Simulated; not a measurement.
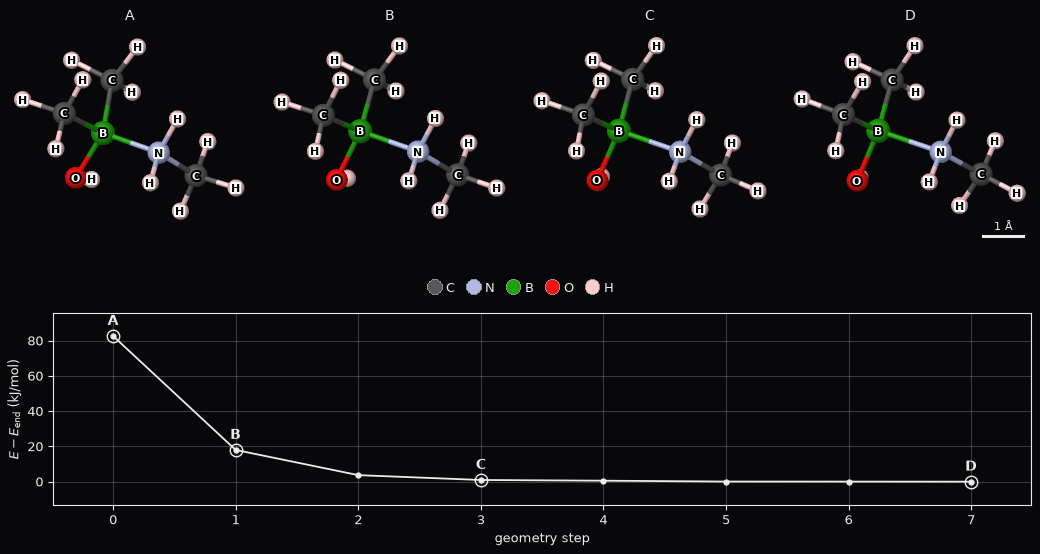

Frames of a relaxation of C3H12BNO (coarse preliminary run), marked on the history of the run. The picture is a ball-and-stick view, seen from a free direction.

The start comes from a force field.

Level of theory: RKS PBE-D4/def2-SVP. Set-up: force threshold 0.03 eV/Å; at most 200 steps.

Question: What happens along the run?

Answer: An H atom moves most after the best rigid fit: 0.28 Å. By element the largest moves are H 0.28 Å, B 0.13 Å, C 0.13 Å, O 0.09 Å, N 0.05 Å. Among the contacts that change: B–N 1.563 → 1.734 Å, C–H 1.192 → 1.106 Å, C–H 1.034 → 1.113 Å, B–C 1.682 → 1.621 Å. Bond angles that change, for instance: H–C–H 118.7° → 107.6°, N–B–O 111.1° → 103.0°, C–B–C 107.9° → 115.4°. Among other motions, groups turn about B–O by about 25°. After 7 geometry steps the energy has fallen by 82.6 kJ/mol. The largest force component goes from 4.4 to 0.018 eV/Å. The run took 21 s on 4 threads of AMD EPYC 7R43 64-Core, with other jobs on the host. From step 0 to 1: an H atom moves most (0.13 Å), energy −64.6 kJ/mol. From step 1 to 3: an H atom moves most (0.15 Å), energy −17.0 kJ/mol. From step 3 to 7: H atoms move most (0.11 Å), energy −0.95 kJ/mol.
